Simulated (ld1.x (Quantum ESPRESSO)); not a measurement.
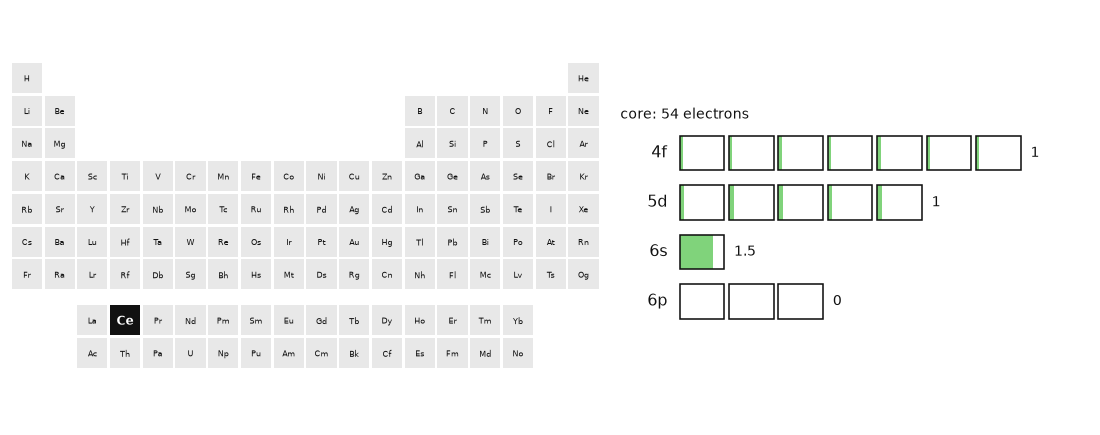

Figure 1. Left, the place of cerium in the periodic table; right, the valence shells of the reference configuration: a box for each of the 2l + 1 orbitals, shaded by the share of the shell that is filled, with the electron count at the right.

Pseudopotential generation for Ce (part 1 of 2)

System: cerium (Ce, Z = 58), core [Xe], reference valence 4f1 5d1 6s1.5 6p0 (an ion of charge +0.5), valence charge 4.
Method: TM potential, PBEsol, non-relativistic, made with ld1.x (Quantum ESPRESSO) 7.5.

## Input file
```
 &input
   title='Ce', zed=58., rel=0, dft='PBESOL', iswitch=3,
   config='[Xe] 4f1 5d1 6s1.5 6p0',
   nld=4, rlderiv=4.00, eminld=-3.0, emaxld=5.0, deld=0.02
 /
 &inputp
   pseudotype=2, tm=.true., lloc=2,
   nlcc=.false.,
   file_pseudopw='Ce.UPF', file_wfcaegen='ae.wfc', file_wfcncgen='nc.wfc', file_beta='beta', file_chi='chi'
 /
4
6S  1  0   1.50   0.00  3.60  3.60  0.0
6P  2  1   0.00   0.00  3.70  3.70  0.0
4F  4  3   1.00   0.00  1.70  1.70  0.0
5D  3  2   1.00   0.00  3.05  3.05  0.0
 &test
   configts(1)='4f1 5d1 6s1.5 6p0'
 /
```

## Input of the test run
```
 &input
   title='Ce', zed=58., rel=0, dft='PBESOL', iswitch=2,
   config='[Xe] 4f1 5d1 6s1.5 6p0'
 /
 &test
   file_pseudo='Ce.UPF', nconf=8,
   configts(1)='4f1 5d1 6s1.5 6p0',
   configts(2)='4f1 5d1 6s2 6p0',
   configts(3)='4f1 5d1 6s1 6p0',
   configts(4)='4f1 5d1 6s0 6p0',
   configts(5)='4f0 5d1 6s2 6p0',
   configts(6)='4f1 5d1 6s0 6p2',
   configts(7)='4f2 5d0 6s1 6p0',
   configts(8)='4f0 5d2 6s2 6p0'
 /
```

Hardware: 1 CPU thread, shared host.

Launched with:
```bash
ld1.x < Ce.in > Ce.out
```

## Log
```
     Program LD1 v.7.5
     --------------------------- All-electron run ----------------------------

     Ce

     atomic number is 58.00
     dft =PBESOL   lsd =0 sic =0 latt =0  beta=0.20 tr2=1.0E-14
     Exchange-correlation= PBESOL
                           (   1   4  10   8   0   0   0)
     mesh =1255 r(mesh) = 100.94310 a.u. xmin = -7.00 dx = 0.01250
     1 Ry =  13.60569312 eV

     n l     nl                  e(Ry)          e(Ha)          e(eV)
     1 0     1S 1( 2.00)     -2814.0053     -1407.0026    -38286.4919
     2 0     2S 1( 2.00)      -437.7443      -218.8722     -5955.8151
     2 1     2P 1( 6.00)      -414.0862      -207.0431     -5633.9297
     3 0     3S 1( 2.00)       -94.3199       -47.1599     -1283.2870
     3 1     3P 1( 6.00)       -84.0872       -42.0436     -1144.0652
     4 0     4S 1( 2.00)       -19.0975        -9.5487      -259.8345
     4 1     4P 1( 6.00)       -15.2802        -7.6401      -207.8981
     3 2     3D 1(10.00)       -65.0138       -32.5069      -884.5579
     5 0     5S 1( 2.00)        -2.9351        -1.4676       -39.9345
     5 1     5P 1( 6.00)        -1.8964        -0.9482       -25.8023
     4 2     4D 1(10.00)        -8.5838        -4.2919      -116.7884
     4 3     4F 1( 1.00)        -0.8615        -0.4307       -11.7213
     5 2     5D 1( 1.00)        -0.4651        -0.2325        -6.3275
     6 0     6S 1( 1.50)        -0.4237        -0.2118        -5.7644
     6 1     6P 1( 0.00)        -0.2486        -0.1243        -3.3825

     final scf error:  5.8E-15 reached in  39 iterations

     Etot =  -17132.137059 Ry,   -8566.068529 Ha, -233094.599364 eV

     Ekin =   17125.934125 Ry,    8562.967062 Ha,  233010.204143 eV
     Encl =  -40551.716776 Ry,  -20275.858388 Ha, -551734.214059 eV
     Eh   =    6691.781622 Ry,    3345.890811 Ha,   91046.327201 eV
     Exc  =    -398.136030 Ry,    -199.068015 Ha,   -5416.916648 eV

     normalization and overlap integrals

     s(1S/1S) =  1.000000  <r> =   0.0262  <r2> =    0.0009  r(max) =   0.0175
     s(2S/2S) =  1.000000  <r> =   0.1121  <r2> =    0.0148  r(max) =   0.0956
     s(2P/2P) =  1.000000  <r> =   0.0953  <r2> =    0.0110  r(max) =   0.0744
     s(3S/3S) =  1.000000  <r> =   0.2936  <r2> =    0.0983  r(max) =   0.2697
     s(3P/3P) =  1.000000  <r> =   0.2835  <r2> =    0.0929  r(max) =   0.2565
     s(4S/4S) =  1.000000  <r> =   0.6681  <r2> =    0.5031  r(max) =   0.6232
     s(4P/4P) =  1.000000  <r> =   0.6883  <r2> =    0.5380  r(max) =   0.6310
     s(3D/3D) =  1.000000  <r> =   0.2543  <r2> =    0.0761  r(max) =   0.2074
     s(5S/5S) =  1.000000  <r> =   1.5883  <r2> =    2.8322  r(max) =   1.4399
     s(5P/5P) =  1.000000  <r> =   1.7821  <r2> =    3.5952  r(max) =   1.5715
     s(4D/4D) =  1.000000  <r> =   0.7414  <r2> =    0.6368  r(max) =   0.6551
     s(4F/4F) =  1.000000  <r> =   1.0280  <r2> =    1.3680  r(max) =   0.6887
     s(5D/5D) =  1.000000  <r> =   2.7204  <r2> =    8.7744  r(max) =   2.0950
     s(6S/6S) =  1.000000  <r> =   4.3129  <r2> =   20.8790  r(max) =   3.8174
     s(6P/6P) =  1.000000  <r> =   5.3336  <r2> =   32.0779  r(max) =   4.6625

     ------------------------ End of All-electron run ------------------------

     --------------------- Generating NC pseudopotential ---------------------

      Generating local pot.: lloc=2, matching radius rcloc =   3.0500

      Wfc   6S  rcut= 3.631  Using Troullier-Martins method

      Wfc   6P  rcut= 3.723  Using Troullier-Martins method

      Wfc   4F  rcut= 1.715  Using Troullier-Martins method

     ------------------- End of pseudopotential generation -------------------

     --------------------------- All-electron run ----------------------------

     Ce

     atomic number is 58.00
     dft =PBESOL   lsd =0 sic =0 latt =0  beta=0.20 tr2=1.0E-14
     Exchange-correlation= PBESOL
                           (   1   4  10   8   0   0   0)
     mesh =1255 r(mesh) = 100.94310 a.u. xmin = -7.00 dx = 0.01250
     1 Ry =  13.60569312 eV

     n l     nl                  e(Ry)          e(Ha)          e(eV)
     1 0     1S 1( 2.00)     -2814.0053     -1407.0026    -38286.4919
     2 0     2S 1( 2.00)      -437.7443      -218.8722     -5955.8151
     2 1     2P 1( 6.00)      -414.0862      -207.0431     -5633.9297
     3 0     3S 1( 2.00)       -94.3199       -47.1599     -1283.2870
     3 1     3P 1( 6.00)       -84.0872       -42.0436     -1144.0652
     4 0     4S 1( 2.00)       -19.0975        -9.5487      -259.8345
     4 1     4P 1( 6.00)       -15.2802        -7.6401      -207.8981
     3 2     3D 1(10.00)       -65.0138       -32.5069      -884.5579
     5 0     5S 1( 2.00)        -2.9351        -1.4676       -39.9345
     5 1     5P 1( 6.00)        -1.8964        -0.9482       -25.8023
     4 2     4D 1(10.00)        -8.5838        -4.2919      -116.7884
     4 3     4F 1( 1.00)        -0.8615        -0.4307       -11.7213
     5 2     5D 1( 1.00)        -0.4651        -0.2325        -6.3275
     6 0     6S 1( 1.50)        -0.4237        -0.2118        -5.7644
     6 1     6P 1( 0.00)        -0.2486        -0.1243        -3.3825

     final scf error:  5.8E-15 reached in  39 iterations

     Etot =  -17132.137059 Ry,   -8566.068529 Ha, -233094.599364 eV

     Ekin =   17125.934125 Ry,    8562.967062 Ha,  233010.204143 eV
     Encl =  -40551.716776 Ry,  -20275.858388 Ha, -551734.214059 eV
     Eh   =    6691.781622 Ry,    3345.890811 Ha,   91046.327201 eV
     Exc  =    -398.136030 Ry,    -199.068015 Ha,   -5416.916648 eV

     normalization and overlap integrals

     s(1S/1S) =  1.000000  <r> =   0.0262  <r2> =    0.0009  r(max) =   0.0175
     s(2S/2S) =  1.000000  <r> =   0.1121  <r2> =    0.0148  r(max) =   0.0956
     s(2P/2P) =  1.000000  <r> =   0.0953  <r2> =    0.0110  r(max) =   0.0744
     s(3S/3S) =  1.000000  <r> =   0.2936  <r2> =    0.0983  r(max) =   0.2697
     s(3P/3P) =  1.000000  <r> =   0.2835  <r2> =    0.0929  r(max) =   0.2565
     s(4S/4S) =  1.000000  <r> =   0.6681  <r2> =    0.5031  r(max) =   0.6232
     s(4P/4P) =  1.000000  <r> =   0.6883  <r2> =    0.5380  r(max) =   0.6310
     s(3D/3D) =  1.000000  <r> =   0.2543  <r2> =    0.0761  r(max) =   0.2074
     s(5S/5S) =  1.000000  <r> =   1.5883  <r2> =    2.8322  r(max) =   1.4399
     s(5P/5P) =  1.000000  <r> =   1.7821  <r2> =    3.5952  r(max) =   1.5715
     s(4D/4D) =  1.000000  <r> =   0.7414  <r2> =    0.6368  r(max) =   0.6551
     s(4F/4F) =  1.000000  <r> =   1.0280  <r2> =    1.3680  r(max) =   0.6887
     s(5D/5D) =  1.000000  <r> =   2.7204  <r2> =    8.7744  r(max) =   2.0950
     s(6S/6S) =  1.000000  <r> =   4.3129  <r2> =   20.8790  r(max) =   3.8174
     s(6P/6P) =  1.000000  <r> =   5.3336  <r2> =   32.0779  r(max) =   4.6625

     ------------------------ End of All-electron run ------------------------

     Computing logarithmic derivative in   3.98815
     Message from routine run_pseudo:
     Warning: convergence not achieved
     Computing logarithmic derivative in   3.98815
     Computing the partial wave expansion
     R is outside the sphere for l=    0 j= 0.00
     R is outside the sphere for l=    1 j= 0.00
       no projector for channel:   2
     R is outside the sphere for l=    3 j= 0.00

     ---------------------- Testing the pseudopotential ----------------------

     Ce

     atomic number is 58.00   valence charge is  4.00
     dft =PBESOL   lsd =0 sic =0 latt =0  beta=0.20 tr2=1.0E-14
     mesh =1255 r(mesh) = 100.94310 xmin = -7.00 dx = 0.01250

     n l     nl             e AE (Ry)        e PS (Ry)    De AE-PS (Ry)
     4 3     4F   1( 1.00)       -0.86150       -0.86150       -0.00000
     3 2     5D   1( 1.00)       -0.46506       -0.46506        0.00000
     1 0     6S   1( 1.50)       -0.42368       -0.42368       -0.00000
     2 1     6P   1( 0.00)       -0.24861       -0.24861       -0.00000

     eps = 7.1E-10  iter =201

     Etot =  -17132.137059 Ry,   -8566.068529 Ha, -233094.599364 eV
     Etotps =    -5.492349 Ry,      -2.746174 Ha,     -74.727215 eV

     Ekin =      20.849026 Ry,      10.424513 Ha,     283.665454 eV
     Encl =     -14.588494 Ry,      -7.294247 Ha,    -198.486570 eV
     Ehrt =       3.975070 Ry,       1.987535 Ha,      54.083581 eV
     Ecxc =      -1.515451 Ry,      -0.757725 Ha,     -20.618760 eV
     Epseu=     -14.212500 Ry,      -7.106250 Ha,    -193.370920 eV

     ---------------------- End of pseudopotential test ----------------------
```

## Output of the test run (extracts)
```
     ---------------------- Testing the pseudopotential ----------------------

     Ce

     atomic number is 58.00   valence charge is  4.00
     dft =PBESOL   lsd =0 sic =0 latt =0  beta=0.20 tr2=1.0E-14
     mesh =1255 r(mesh) = 100.94310 xmin = -7.00 dx = 0.01250

     n l     nl             e AE (Ry)        e PS (Ry)    De AE-PS (Ry)
     4 3     4F   1( 1.00)       -0.86150       -0.86150       -0.00000
     3 2     5D   1( 1.00)       -0.46506       -0.46506       -0.00000
     1 0     6S   1( 1.50)       -0.42368       -0.42368       -0.00000
     2 1     6P   1( 0.00)       -0.24861       -0.24861       -0.00000

     eps = 5.9E-10  iter =201

     Etot =  -17132.137056 Ry,   -8566.068528 Ha, -233094.599321 eV
     Etotps =    -5.492349 Ry,      -2.746174 Ha,     -74.727215 eV

     Ekin =      20.849026 Ry,      10.424513 Ha,     283.665454 eV
     Encl =     -14.588494 Ry,      -7.294247 Ha,    -198.486570 eV
     Ehrt =       3.975070 Ry,       1.987535 Ha,      54.083581 eV
     Ecxc =      -1.515451 Ry,      -0.757725 Ha,     -20.618760 eV
     Epseu=     -14.212501 Ry,      -7.106250 Ha,    -193.370920 eV

     ---------------------- End of pseudopotential test ----------------------

     ---------------------- Testing the pseudopotential ----------------------

     Ce

     atomic number is 58.00   valence charge is  4.00
     dft =PBESOL   lsd =0 sic =0 latt =0  beta=0.20 tr2=1.0E-14
     mesh =1255 r(mesh) = 100.94310 xmin = -7.00 dx = 0.01250

     n l     nl             e AE (Ry)        e PS (Ry)    De AE-PS (Ry)
     4 3     4F   1( 1.00)       -0.65916       -0.66103        0.00186
     3 2     5D   1( 1.00)       -0.27327       -0.27335        0.00008
     1 0     6S   1( 2.00)       -0.26042       -0.25978       -0.00065
     2 1     6P   1( 0.00)       -0.10525       -0.10421       -0.00104

     eps = 3.1E-10  iter =201

     Etot =  -17132.307667 Ry,   -8566.153833 Ha, -233096.920601 eV
     Etotps =    -5.662777 Ry,      -2.831388 Ha,     -77.046005 eV
     dEtot_ae =      -0.170611 Ry
     dEtot_ps =      -0.170428 Ry,   Delta E=      -0.000183 Ry

     Ekin =      20.826633 Ry,      10.413317 Ha,     283.360779 eV
     Encl =     -15.381827 Ry,      -7.690914 Ha,    -209.280420 eV
     Ehrt =       4.693702 Ry,       2.346851 Ha,      63.861063 eV
     Ecxc =      -1.648767 Ry,      -0.824383 Ha,     -22.432616 eV
     Epseu=     -14.152518 Ry,      -7.076259 Ha,    -192.554811 eV

     ---------------------- End of pseudopotential test ----------------------

     ---------------------- Testing the pseudopotential ----------------------

     Ce

     atomic number is 58.00   valence charge is  4.00
     dft =PBESOL   lsd =0 sic =0 latt =0  beta=0.20 tr2=1.0E-14
     mesh =1255 r(mesh) = 100.94310 xmin = -7.00 dx = 0.01250

     n l     nl             e AE (Ry)        e PS (Ry)    De AE-PS (Ry)
     4 3     4F   1( 1.00)       -1.08288       -1.08129       -0.00160
     3 2     5D   1( 1.00)       -0.67203       -0.67200       -0.00004
     1 0     6S   1( 1.00)       -0.59481       -0.59556        0.00075
     2 1     6P   1( 0.00)       -0.40063       -0.40109        0.00047

     eps = 5.8E-10  iter =201

     Etot =  -17131.882677 Ry,   -8565.941339 Ha, -233091.138323 eV
     Etotps =    -5.237752 Ry,      -2.618876 Ha,     -71.263250 eV
     dEtot_ae =       0.254379 Ry
     dEtot_ps =       0.254597 Ry,   Delta E=      -0.000218 Ry

     Ekin =      20.866612 Ry,      10.433306 Ha,     283.904724 eV
     Encl =     -13.713081 Ry,      -6.856541 Ha,    -186.575979 eV
     Ehrt =       3.292370 Ry,       1.646185 Ha,      44.794974 eV
     Ecxc =      -1.378151 Ry,      -0.689076 Ha,     -18.750702 eV
     Epseu=     -14.305502 Ry,      -7.152751 Ha,    -194.636268 eV

     ---------------------- End of pseudopotential test ----------------------
```

(Continued in part 2.) Outcome of the run: generated, with a ghost state.

Time and hardware: the calculation behind this needed 2.4 s of wall time on one thread (processor not recorded).
